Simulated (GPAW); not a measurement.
# Core-hole calculation of the Ti K edge in Ti3Se4 (C2/m)

What does one-electron theory with a core hole give for the Ti K edge of Ti3Se4 (C2/m)?

Method: X-ray absorption from dipole matrix elements to empty bands, plane-wave PAW LDA, in GPAW 26.7.0.

## 1. Starting point

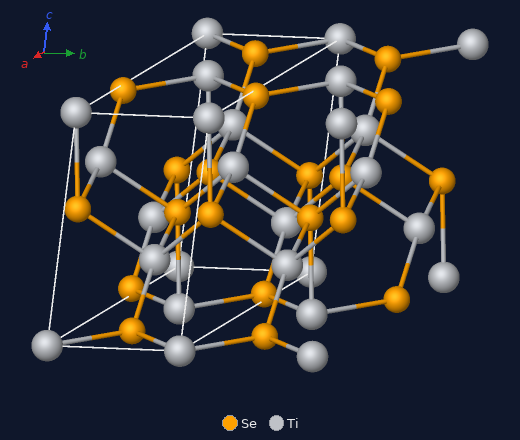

The starting structure, seen slightly off an axis (selenium orange, titanium light grey). 1×2×1 cells are drawn. This picture shows the conventional cell, with its axes. Some periodic images of atoms are drawn too.

As a file:

```xyz
7
Lattice="6.8138 -1.8023 0.0000 6.8138 1.8023 0.0000 -3.0059 0.0000 5.7375" Properties=species:S:1:pos:R:3 pbc="T T T"
Se    0.1724    0.0000    2.5934
Se   10.4494    0.0000    3.1441
Se    4.8861    0.0000    0.1667
Se    5.7357    0.0000    5.5708
Ti    2.5496    0.0000    1.7011
Ti    8.0722    0.0000    4.0365
Ti    0.0000    0.0000    0.0000
```

## 2. Ground state of the crystal

A plain self-consistent run shows whether there is a gap, which decides the set-up of the core-hole run.

scf.py

```python
import numpy as np
from ase import Atoms
from ase.parallel import parprint, paropen
from gpaw import GPAW, PW, FermiDirac, Mixer, MixerDif, setup_paths
from gpaw.test import gen
setup_paths.insert(0, '.')
gen('Ti', name='nch1s', xcname='LDA', corehole=(1, 0, 0), write_xml=True)
from gpaw.mpi import world
world.barrier()

atoms = Atoms('Se4Ti3',
    cell=[[6.8138395, -1.80230461, 0],
     [6.8138395, 1.80230461, 0],
     [-3.00586877, 0, 5.73754526]],
    scaled_positions=[[0.11235452, 0.11235452, 0.45201228],
     [0.88764548, 0.88764548, 0.54798772],
     [0.36495312, 0.36495312, 0.02905775],
     [0.63504688, 0.63504688, 0.97094225],
     [0.25248654, 0.25248654, 0.29647724],
     [0.74751346, 0.74751346, 0.70352276],
     [0, 0, 0]],
    pbc=True)
atoms.calc = calc = GPAW(legacy_gpaw=True, mode=PW(430, force_complex_dtype=True), xc='LDA', setups={4: 'nch1s'},
    kpts={'size': (6, 6, 4), 'gamma': True}, occupations=FermiDirac(0.05),
    charge=0, mixer=Mixer(0.1, 5, 50), maxiter=150,
    convergence={'density': 0.0001, 'eigenstates': 1e-6}, txt='scf.txt')
energy = atoms.get_potential_energy() + calc.get_reference_energy()
ef = calc.get_fermi_level()
out = dict(energy=energy, fermi=ef, forces=atoms.get_forces().tolist())
parprint(f'all-electron energy {energy:.4f} eV, Fermi level {ef:.4f} eV')
ev = np.array([[calc.get_eigenvalues(k, s) for k in range(len(calc.get_ibz_k_points()))] for s in range(calc.get_number_of_spins())])
out['homo'], out['lumo'], out['counts'] = ev[ev < ef].max(), ev[ev > ef].min(), sorted(set((ev < ef).sum((0, 2)).tolist()))
out['filled'] = (ev[:, 0] < ef).sum(1).tolist()
import json
with paropen('out.json', 'w') as f:
    json.dump(out, f)
```

Command:

```bash
$ OMP_NUM_THREADS=1 mpirun -n 4 gpaw python scf.py
```

Numbers of over 12 decimals in the logs are rounded to 6 here.

The log of the run:

```text
Input parameters:
  convergence: {density: 0.0001,
                eigenstates: 1e-06}
  kpts: {gamma: True,
         size: (6, 6, 4)}
  maxiter: 150
  mixer: {backend: pulay,
          beta: 0.1,
          method: separate,
          nmaxold: 5,
          weight: 50}
  mode: {ecut: 430.0,
         force_complex_dtype: True,
         name: pw}
  occupations: {fixmagmom: False,
                name: fermi-dirac,
                width: 0.05}
  setups: {4: nch1s}

Initialize ...

[... PAW data sets ...]

Reference energy: -333590.541734  # eV

Spin-paired calculation

[... convergence settings ...]
Symmetries present (total): 2
  [... symmetry matrices ...]

144 k-points: 6 x 6 x 4 Monkhorst-Pack grid + [1/12,1/12,1/8]
47 k-points in the irreducible part of the Brillouin zone
       k-points in crystal coordinates                weights
   0:     0.00000000    0.00000000    0.00000000          1/144
   1:     0.00000000    0.00000000    0.25000000          2/144
   2:     0.00000000    0.00000000    0.50000000          1/144
   3:     0.16666667   -0.16666667    0.00000000          2/144
   4:     0.16666667   -0.16666667    0.25000000          4/144
   5:     0.16666667   -0.16666667    0.50000000          2/144
   6:     0.16666667    0.00000000   -0.25000000          4/144
   7:     0.16666667    0.00000000    0.00000000          4/144
   8:     0.16666667    0.00000000    0.25000000          4/144
   9:     0.16666667    0.00000000    0.50000000          4/144
          ...
  46:     0.50000000    0.50000000    0.50000000          1/144

Wave functions: Plane wave expansion
  Cutoff energy: 430.000 eV
  Number of coefficients (min, max): 2831, 2876
  Pulay-stress correction: 0.000000 eV/Ang^3 (de/decut=0.000000)
  Using FFTW library
  Wavefunction extrapolation:
    Improved wavefunction reuse through dual PAW basis

Occupation numbers: Fermi-Dirac:
  width: 0.0500  # eV

Eigensolver
   Davidson(niter=2)

Densities:
  Coarse grid: 35*35*32 grid
  Fine grid: 70*70*64 grid
  Total Charge: 0.000000

Density mixing:
  Method: separate
  Backend: pulay
  Linear mixing parameter: 0.1
  old densities: 5
  Width of damping distribution: 1.1
  Damping of long wavelength oscillations: 50

[... Hamiltonian set-up ...]
Number of atoms: 7
Number of atomic orbitals: 55
Number of bands in calculation: 40
Number of valence electrons: 60
Bands to converge: occupied

... initialized

Initializing position-dependent things.

Density initialized from atomic densities
Creating initial wave functions:
  40 bands from LCAO basis set

                     Se
                          Ti

       Se                       Se
             Ti

       Ti          Se

Atomic positions and initial magnetic moments

Positions:
   0 Se     0.172442   -0.000000    2.593441    ( 0.0000,  0.0000,  0.0000)
   1 Se    10.449368   -0.000000    3.144104    ( 0.0000,  0.0000,  0.0000)
   2 Se     4.886120    0.000000    0.166720    ( 0.0000,  0.0000,  0.0000)
   3 Se     5.735690    0.000000    5.570825    ( 0.0000,  0.0000,  0.0000)
   4 Ti     2.549634   -0.000000    1.701052    ( 0.0000,  0.0000,  0.0000)
   5 Ti     8.072176   -0.000000    4.036494    ( 0.0000,  0.0000,  0.0000)
   6 Ti     0.000000    0.000000    0.000000    ( 0.0000,  0.0000,  0.0000)

Unit cell:
           periodic     x           y           z      points  spacing
  1. axis:    yes    6.813840   -1.802305    0.000000    35     0.0987
  2. axis:    yes    6.813840    1.802305    0.000000    35     0.0987
  3. axis:    yes   -3.005869    0.000000    5.737545    32     0.1793

  Lengths:   7.048171   7.048171   6.477243
  Angles:  116.656285 116.656285  29.631604

Effective grid spacing dv^(1/3) = 0.1532

iter:   1   -48.032950
iter:   2   -47.881135   -1.19  -1.30
iter:   3   -47.721686   -2.11  -1.34
iter:   4   -47.475047   -0.96  -1.39
iter:   5   -47.417497   -2.23  -1.82
iter:   6   -47.606788   -1.08  -1.80
iter:   7   -47.383575   -1.59  -1.76
iter:   8   -47.391463   -2.25  -2.24
iter:   9   -47.382432c  -2.23  -2.27
iter:  10   -47.375048c  -3.81  -2.50
iter:  11   -47.377516c  -2.74  -2.76
iter:  12   -47.375706c  -3.90  -2.74
iter:  13   -47.374448c  -3.25  -2.85
iter:  14   -47.374209c  -4.69  -3.26
iter:  15   -47.374216c  -4.46  -3.47
iter:  16   -47.374125c  -4.81  -3.45
iter:  17   -47.374164c  -5.69  -3.76
iter:  18   -47.374083c  -6.04c -3.81
iter:  19   -47.374101c  -5.93  -3.92
iter:  20   -47.374102c  -6.03c -4.10c

Converged after 20 iterations.

Dipole moment: (0.000000, 0.000000, 0.000000) |e|*Ang

Energy contributions relative to reference atoms: (reference = -333590.541734)

Kinetic:        +43.476029
Potential:      -44.638673
External:        +0.000000
XC:             -45.889595
Entropy (-ST):   -0.063253
Local:           -0.290237
SIC:             +0.000000
--------------------------
Free energy:    -47.405728
Extrapolated:   -47.374102

Showing only first 2 kpts
 Kpt  Band  Eigenvalues  Occupancy
  0    28      6.59718    2.00000
  0    29      7.01735    1.99992
  0    30      7.28478    1.98430
  0    31      7.60453    0.34860

  1    28      6.50847    2.00000
  1    29      7.27512    1.98704
  1    30      7.75699    0.01981
  1    31      7.77201    0.01471

Fermi level: 7.52676

No gap
No difference between direct/indirect transitions

Forces in eV/Ang:
  0 Se    0.23068    0.00000   -0.25610
  1 Se   -0.23068    0.00000    0.25610
  2 Se    0.13348    0.00000   -0.05226
  3 Se   -0.13348    0.00000    0.05226
  4 Ti   -0.17434    0.00000   -0.10214
  5 Ti    0.17434    0.00000    0.10214
  6 Ti    0.00000    0.00000    0.00000
Scalar-relativistic atomic LDA calculation for Ti (Titanium, Z=22)
Core hole in 1s state (1s occupation: 2.0)
600 radial gridpoints.
|------------------------------------------------|
|------------------------------------------------|
[... the atom generator's iteration count ...]

Energy contributions:
-------------------------
Kinetic:     +858.169401
XC:           -40.035523
Potential:  -1669.760805
-------------------------
Total:       -851.626927

state      eigenvalue         ekin         rmax
-----------------------------------------------
1s^2.0 :  -178.412898   235.142209        0.046
2s^2.0 :   -19.674824    40.676506        0.270
2p^6.0 :   -16.315972    39.591103        0.219
3s^2.0 :    -2.287902     8.427789        0.869
3p^6.0 :    -1.425558     7.161594        0.900
3d^2.0 :    -0.164024     3.704740        0.977
4s^2.0 :    -0.168799     0.875365        2.882
4p^0.0 :    -0.056429     0.465286        3.811
-----------------------------------------------
(units: Bohr and Hartree)

Generating PAW setup
Kinetic energy of the core from tauc = 793.509929
Cutoffs:
rc(s)=2.400
rc(p)=2.000
rc(d)=2.000
rc(vbar)=1.800
rc(comp)=2.300
rc(nct)=2.400

Kinetic energy of the core states: 789.184048
Charge: 0.0
Core electrons: 10.0
Valence electrons: 12.0
Pseudo-core charge: 0.000001
Shape function alpha=1.890
Pseudo-electron charge 6.382666
state    eigenvalue         norm
--------------------------------
3s(2) :    -2.287902     0.302066
4s(2) :    -0.168799     0.990650
3p(6) :    -1.425558     0.436626
4p(0) :    -0.056429     0.981035
3d(2) :    -0.164024     0.588737
*d    :     0.835976
--------------------------------

Diagonalizing with gridspacing h=0.050

state   all-electron     PAW
-------------------------------
3s:      -2.287902    -2.288205
3p:      -1.425558    -1.426242
3d:      -0.164024    -0.164519
*f:                    0.065395
-------------------------------
all-electron energy -333637.9158 eV, Fermi level 7.5268 eV
```

The job ended after 1.7 min (4 MPI ranks of AMD EPYC 7571, shared host; peak memory 0.27 GiB; 6.8 min of CPU time).

The mesh shows no gap, so the system is treated as a metal and the core electron is put at the Fermi level (neutral cell).

## 3. Supercell without a hole, the energy reference

The photon energy needs a difference of total energies, so the cell and mesh of the coming hole run are first run without a hole.

scf.py

```python
import numpy as np
from ase import Atoms
from ase.parallel import parprint, paropen
from gpaw import GPAW, PW, FermiDirac, Mixer, MixerDif, setup_paths
from gpaw.test import gen
setup_paths.insert(0, '.')
gen('Ti', name='nch1s', xcname='LDA', corehole=(1, 0, 0), write_xml=True)
from gpaw.mpi import world
world.barrier()

atoms = Atoms('Se8Ti6',
    cell=[[6.8138395, -1.80230461, 0],
     [3.80797074, 1.80230461, 5.73754526],
     [0, -7.20921844, 0]],
    scaled_positions=[[0.77269676, 0.45201228, 0.16982888],
     [0.77269676, 0.45201228, 0.66982888],
     [0.22730324, 0.54798772, 0.83017112],
     [0.22730324, 0.54798772, 0.33017112],
     [0.70084849, 0.02905775, 0.83205231],
     [0.70084849, 0.02905775, 0.33205231],
     [0.29915151, 0.97094225, 0.16794769],
     [0.29915151, 0.97094225, 0.66794769],
     [0.20849584, 0.29647724, 0.02199535],
     [0.20849584, 0.29647724, 0.52199535],
     [0.79150416, 0.70352276, 0.97800465],
     [0.79150416, 0.70352276, 0.47800465],
     [0, 0, 0],
     [0, 0, 0.5]],
    pbc=True)
atoms.calc = calc = GPAW(legacy_gpaw=True, mode=PW(430, force_complex_dtype=True), xc='LDA', setups={8: 'nch1s'},
    kpts={'size': (3, 3, 3), 'gamma': True}, occupations=FermiDirac(0.1),
    charge=0, mixer=Mixer(0.1, 5, 50), maxiter=150,
    convergence={'density': 0.0001, 'eigenstates': 1e-6}, txt='scf.txt')
energy = atoms.get_potential_energy() + calc.get_reference_energy()
ef = calc.get_fermi_level()
out = dict(energy=energy, fermi=ef, forces=atoms.get_forces().tolist())
parprint(f'all-electron energy {energy:.4f} eV, Fermi level {ef:.4f} eV')
ev = np.array([[calc.get_eigenvalues(k, s) for k in range(len(calc.get_ibz_k_points()))] for s in range(calc.get_number_of_spins())])
out['homo'], out['lumo'], out['counts'] = ev[ev < ef].max(), ev[ev > ef].min(), sorted(set((ev < ef).sum((0, 2)).tolist()))
out['filled'] = (ev[:, 0] < ef).sum(1).tolist()
import json
with paropen('out.json', 'w') as f:
    json.dump(out, f)
```

The log of the run:

```text
Input parameters:
  convergence: {density: 0.0001,
                eigenstates: 1e-06}
  kpts: {gamma: True,
         size: (3, 3, 3)}
  maxiter: 150
  mixer: {backend: pulay,
          beta: 0.1,
          method: separate,
          nmaxold: 5,
          weight: 50}
  mode: {ecut: 430.0,
         force_complex_dtype: True,
         name: pw}
  occupations: {fixmagmom: False,
                name: fermi-dirac,
[...]
4s(2) :    -0.168799     0.990650
3p(6) :    -1.425558     0.436626
4p(0) :    -0.056429     0.981035
3d(2) :    -0.164024     0.588737
*d    :     0.835976
--------------------------------

Diagonalizing with gridspacing h=0.050

state   all-electron     PAW
-------------------------------
3s:      -2.287902    -2.288205
3p:      -1.425558    -1.426242
3d:      -0.164024    -0.164519
*f:                    0.065395
-------------------------------
all-electron energy -667275.8471 eV, Fermi level 7.5110 eV
[key lines of the parts left out:]
Converged after 20 iterations.
Dipole moment: (-0.000000, 0.000000, -0.000000) |e|*Ang
Free energy:    -94.985064
Fermi level: 7.51102
```

It took 2 min on 4 MPI ranks; peak memory 0.33 GiB; 8 min of CPU time.

Reference energy: -667275.847 eV with the cores included.

(Continued in part 2 of 3.)

[Banner, clock and machine lines of the logs are left out without a mark of their own.]

[Logs are printed without paths, hosts, clocks, repeated set-up lines and the standing remarks that a program may print on its own settings, such as how far it seeks lower states.]

[Hosts, paths, dates, database ids (printed as entryN), source tags and the programs' standing remarks are cut or masked in the printed files.]

[Lists of maxima count a maximum above −3 eV only where it reaches 4 % of the highest in the window and stands out from its surroundings by 2 % of it (1.5 % where it reaches 55 %); shoulders and weaker maxima are passed over, and of the rest the first, up to two pre-edge ones and the few strongest are named.]
